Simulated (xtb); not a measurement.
# Molecular dynamics, with input and output: CH6CuN (part 1 of 2)

- system: CH6CuN (Cu(NH3)Me)
- method: GFN1-xTB, ALPB solvent thf (xtb 6.7.1)

The dynamics carries a metadynamics bias. The geometry comes from this level: GFN2-xTB.

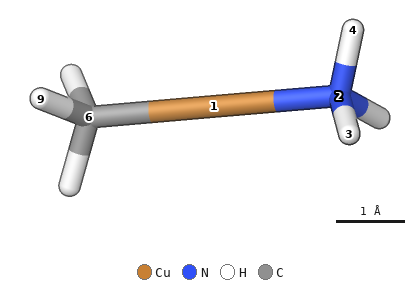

*The structure as given in the input (stick view, seen at a tilt; atoms are numbered from 1 in the order of the input). Sticks mark near contacts.*

**Input file (in.coord)**
```
$coord angs
     0.0019500     0.0010600     0.0431900  Cu
    -0.0033800    -0.0136300     1.9793300  N
    -0.4296500     0.8469800     2.3172800  H
     0.9560800    -0.0812800     2.3139900  H
    -0.5398600    -0.8164200     2.3022200  H
     0.0033800     0.0136400    -1.9092000  C
    -0.9977100     0.0241100    -2.3500800  H
     0.4980200    -0.8545400    -2.3542900  H
     0.5111800     0.8800800    -2.3424300  H
$end
```

**File xtb.inp**
```
$md
   temp=400
   time=0.1
   step=0.5
   dump=5.0
   hmass=1
   shake=0
   nvt=false
$metadyn
   kpush=0.018
   alp=1.0
$wall
   potential=logfermi
   sphere: 9.4, all
$end
```

Command:
```bash
xtb in.coord --metadyn 10 --gfn1 --alpb thf -I xtb.inp > run.log
```

**What the program printed**
```
* xtb version 6.7.1
   ID    Z sym.   atoms
    1   29 Cu     1
    2    7 N      2
    3    1 H      3-5, 7-9
    4    6 C      6
spherical wallpotential with radius    4.9742662 Å

           -------------------------------------------------
          |                Calculation Setup                |
           -------------------------------------------------

          program call               : xtb in.coord --metadyn 10 --gfn1 --alpb thf -I xtb.inp
          coordinate file            : in.coord
          omp threads                :                     1

########################################################################
[WARNING] Please study the warnings concerning your input carefully
-1- prog_main_parseArguments: The use of '--gfn1' is discouraged, please use '--gfn 1' next time
########################################################################

           -------------------------------------------------
          |                 G F N 1 - x T B                 |
           -------------------------------------------------

      * Hamiltonian:
        H0-scaling (s, p, d)           1.850000    2.250000    2.000000
        zeta-weighting                 0.000000
      * Dispersion:
        s8                             2.400000
        a1                             0.630000
        a2                             5.000000
        s9                             0.000000
      * Repulsion:
        kExp                           1.500000
        rExp                           1.000000
      * Coulomb:
        alpha                          2.000000
        third order                    atomic
        anisotropic                    false
      * Halogen bond correction:
        rad-scale                      1.300000
        damping                        0.440000

      * Solvation model:               ALPB
        Solvent                        thf
        Parameter file                 internal GFN1-xTB/ALPB
        Dielectric constant                7.6000E+00
        Reference state                gsolv [1 M gas/solution]
        Free energy shift                  6.2343E-03 Eh       3.9121E+00 kcal/mol
        Temperature                        4.0000E+02 K
        Density                            8.8300E-01 kg/L
        Solvent mass                       7.2106E+01 g/mol
        Interaction kernel             P16
        Born radius scaling (c1)           1.7918E+00
        Born radii integrator          GBOBC
        Born offset                        0.0000E+00 a0       0.0000E+00 AA
        H-bond correction              true
        Ion screening                  false
        Surface tension                    1.0000E-05 Eh       1.5569E+01 dyn/cm
        Grid points                               230 per atom

          ...................................................
          :                      SETUP                      :
          :.................................................:
          :  # basis functions                  30          :
          :  # atomic orbitals                  29          :
          :  # shells                           19          :
          :  # electrons                        26          :
          :  # halogen bonds                     0          :
          :  max. iterations                   250          :
          :  Hamiltonian                  GFN1-xTB          :
          :  restarted?                      false          :
          :  GBSA solvation                   true          :
          :  PC potential                    false          :
          :  electronic temp.          300.0000000     K    :
          :  accuracy                    1.0000000          :
          :  -> integral cutoff          0.2500000E+02      :
          :  -> integral neglect         0.1000000E-07      :
          :  -> SCF convergence          0.1000000E-05 Eh   :
          :  -> wf. convergence          0.2000000E-04 e    :
          :  Broyden damping             0.4000000          :
          :  net charge                          0          :
          :  unpaired electrons                  0          :
          ...................................................

 iter      E             dE          RMSdq      gap      omega  full diag
   1    -13.1271106 -0.131271E+02  0.864E+00    6.43       0.0  T
   2    -13.1572326 -0.301220E-01  0.520E+00    6.03       1.0  T
   3    -13.1581790 -0.946374E-03  0.629E-01    5.39       1.0  T
   4    -13.1588086 -0.629654E-03  0.790E-02    5.55       1.0  T
   5    -13.1588187 -0.100878E-04  0.281E-02    5.58       1.2  T
   6    -13.1588190 -0.306260E-06  0.413E-03    5.58       8.1  T
   7    -13.1588191 -0.272404E-07  0.179E-04    5.58     186.5  T
   8    -13.1588191 -0.529585E-10  0.353E-05    5.58     944.3  T

   *** convergence criteria satisfied after 8 iterations ***

         #    Occupation            Energy/Eh            Energy/eV
      -------------------------------------------------------------
         1        2.0000           -0.7855577             -21.3761
       ...           ...                  ...                  ...
         7        2.0000           -0.4609816             -12.5439
         8        2.0000           -0.4036408             -10.9836
         9        2.0000           -0.3988390             -10.8530
        10        2.0000           -0.3988389             -10.8530
        11        2.0000           -0.3969257             -10.8009
        12        2.0000           -0.3969234             -10.8008
        13        2.0000           -0.3665812              -9.9752 (HOMO)
        14                         -0.1615621              -4.3963 (LUMO)
        15                         -0.1410778              -3.8389
        16                         -0.1410709              -3.8387
        17                         -0.0955973              -2.6013
        18                         -0.0434363              -1.1820
       ...                                ...                  ...
        29                          0.8567121              23.3123
      -------------------------------------------------------------
                  HL-Gap            0.2050191 Eh            5.5789 eV
             Fermi-level           -0.2640716 Eh           -7.1858 eV

 SCC (total)                   0 d,  0 h,  0 min,  0.005 sec
 SCC setup                      ...        0 min,  0.000 sec (  4.692%)
 Dispersion                     ...        0 min,  0.000 sec (  0.494%)
 classical contributions        ...        0 min,  0.000 sec (  0.177%)
 integral evaluation            ...        0 min,  0.001 sec ( 22.393%)
 iterations                     ...        0 min,  0.001 sec ( 29.959%)
 molecular gradient             ...        0 min,  0.002 sec ( 40.368%)
 printout                       ...        0 min,  0.000 sec (  1.651%)

         :::::::::::::::::::::::::::::::::::::::::::::::::::::
         ::                     SUMMARY                     ::
         :::::::::::::::::::::::::::::::::::::::::::::::::::::
         :: total energy             -13.053307914309 Eh    ::
         :: w/o Gsasa/hb/shift       -13.039522639057 Eh    ::
         :: gradient norm              0.031733367989 Eh/a0 ::
         :: HOMO-LUMO gap              5.578853883643 eV    ::
         ::.................................................::
         :: SCC energy               -13.158819063360 Eh    ::
         :: -> electrostatic           0.027931619214 Eh    ::
         :: -> Gsolv                  -0.018105050370 Eh    ::
         ::    -> Gelec               -0.004319775117 Eh    ::
         ::    -> Gsasa               -0.010454317853 Eh    ::
         ::    -> Ghb                 -0.009565244817 Eh    ::
         ::    -> Gshift               0.006234287418 Eh    ::
         :: repulsion energy           0.107417485075 Eh    ::
         :: dispersion energy         -0.001906336025 Eh    ::
         :: halogen bond corr.         0.000000000000 Eh    ::
         :: add. restraining           0.000000000000 Eh    ::
         :: total charge              -0.000000000000 e     ::
         :::::::::::::::::::::::::::::::::::::::::::::::::::::

           -------------------------------------------------
          |                Property Printout                |
           -------------------------------------------------

    * Orbital Energies and Occupations

         #    Occupation            Energy/Eh            Energy/eV
      -------------------------------------------------------------
         1        2.0000           -0.7855577             -21.3761
         2        2.0000           -0.5745977             -15.6356
         3        2.0000           -0.5745088             -15.6332
         4        2.0000           -0.5678454             -15.4519
         5        2.0000           -0.4914413             -13.3728
         6        2.0000           -0.4610002             -12.5445
         7        2.0000           -0.4609816             -12.5439
         8        2.0000           -0.4036408             -10.9836
         9        2.0000           -0.3988390             -10.8530
        10        2.0000           -0.3988389             -10.8530
        11        2.0000           -0.3969257             -10.8009
        12        2.0000           -0.3969234             -10.8008
        13        2.0000           -0.3665812              -9.9752 (HOMO)
        14                         -0.1615621              -4.3963 (LUMO)
        15                         -0.1410778              -3.8389
        16                         -0.1410709              -3.8387
        17                         -0.0955973              -2.6013
        18                         -0.0434363              -1.1820
        19                         -0.0433877              -1.1806
        20                          0.0157237               0.4279
        21                          0.0157727               0.4292
        22                          0.0209339               0.5696
        23                          0.2411811               6.5629
        24                          0.2417720               6.5790
       ...                                ...                  ...
        29                          0.8567121              23.3123
      -------------------------------------------------------------
                  HL-Gap            0.2050191 Eh            5.5789 eV
             Fermi-level           -0.2640716 Eh           -7.1858 eV

  Mulliken/CM5 charges         n(s)   n(p)   n(d)
     1      0.00228  0.15148   0.690  0.417  9.891
     2     -0.47953 -1.12496   1.473  4.006  0.000
     3      0.24446  0.42495   0.756  0.000  0.000
     4      0.24435  0.42473   0.756  0.000  0.000
     5      0.24434  0.42484   0.756  0.000  0.000
     6     -0.31106 -0.49952   1.003  3.308  0.000
     7      0.01838  0.06614   0.982  0.000  0.000
     8      0.01839  0.06616   0.982  0.000  0.000
     9      0.01840  0.06619   0.982  0.000  0.000

Wiberg/Mayer (AO) data.
largest (>0.10) Wiberg bond orders for each atom

 ---------------------------------------------------------------------------
     #   Z sym  total        # sym  WBO       # sym  WBO       # sym  WBO
```

The xtb run behind this (9 atoms in its input) took 0.8 s on one thread of Arm Neoverse V1. The host was shared with other jobs, which can slow a run.
